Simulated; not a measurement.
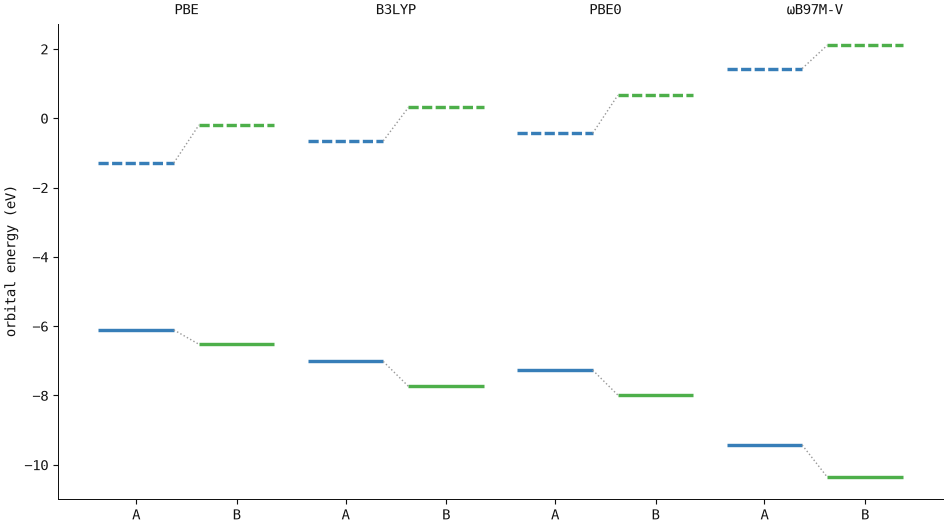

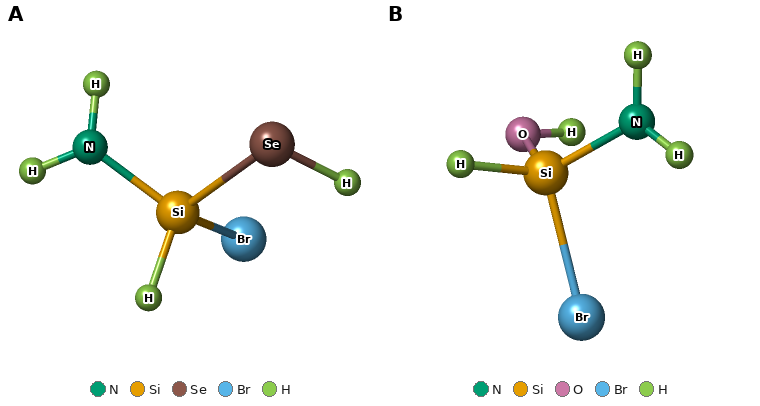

One change: A, SiNH₄SeBr (SMILES N[Si@H]([SeH])Br), becomes B, SiNH₄OBr (SMILES N[Si@@H](O)Br). SeH on Si is replaced by OH. HOMO (solid) and LUMO (dashed) computed in def2-TZVPP at PBE0-D4/def2-TZVP geometries, both minima by their frequencies, gas phase. Empty levels above zero depend strongly on the basis.

### What does the change do to HOMO and LUMO?

PBE: the HOMO falls by 0.42 eV, the LUMO rises by 1.10 eV, and the separation goes from 4.82 to 6.33 eV. B3LYP: the HOMO falls by 0.72 eV, the LUMO rises by 0.97 eV, and the separation goes from 6.36 to 8.05 eV. PBE0: the HOMO falls by 0.72 eV, the LUMO rises by 1.10 eV, and the separation goes from 6.83 to 8.65 eV. ωB97M-V: the HOMO falls by 0.93 eV, the LUMO rises by 0.67 eV, and the separation goes from 10.86 to 12.46 eV.

### Do the functionals agree on the effect?

They agree on the direction for both levels; the HOMO shift lies between −0.93 and −0.42 eV and the LUMO shift between 0.67 and 1.10 eV, while the separations themselves differ by up to 6.1 eV between functionals.
